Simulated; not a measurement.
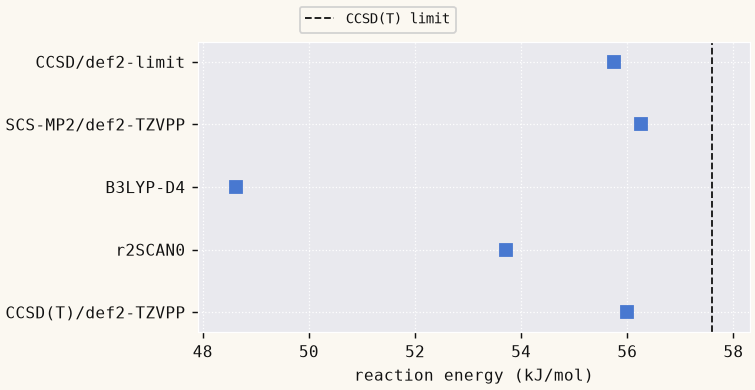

Electronic reaction energy of C₃H₈OSi (CC(C)[Si]O) [singlet] + GaHOF₂ ([OH][Ga]([F])[F]) → CH₃F₂GaO (C[O][Ga]([F])[F]) + C₂H₆OSi (CC[Si]O) [singlet] (SMILES in brackets) at several levels (functionals in def2-TZVPP unless a basis is named), isolated molecules at PBE0-D4 triple-zeta geometries, minima by their frequencies, no zero-point or thermal terms. The line is frozen-core CCSD(T) at the basis limit (MP2 extrapolated from triple and quadruple zeta, plus CCSD(T) less MP2 in a smaller set). No dispersion term is added to r2SCAN0. The distance of SCS-MP2/def2-TZVPP and CCSD(T)/def2-TZVPP to the limit includes basis error.

Q: Which level comes closest to the line (CCSD(T) limit), and which misses most?

A: Closest SCS-MP2/def2-TZVPP (56.3 kJ/mol), against 57.6 kJ/mol; farthest B3LYP-D4 (48.6 kJ/mol).

Q: Give the values.

A:
| level | kJ/mol | less CCSD(T) limit |
| --- | --- | --- |
| CCSD/def2-limit | 55.8 | −1.8 |
| SCS-MP2/def2-TZVPP | 56.3 | −1.3 |
| B3LYP-D4 | 48.6 | −9.0 |
| r2SCAN0 | 53.7 | −3.9 |
| CCSD(T)/def2-TZVPP | 56.0 | −1.6 |
| CCSD(T) limit | 57.6 | 0.0 |

Note: no scalar relativity up to krypton; outer-core shells are correlated without core-valence functions, which makes the correlated values less sure; one conformer of each flexible molecule.
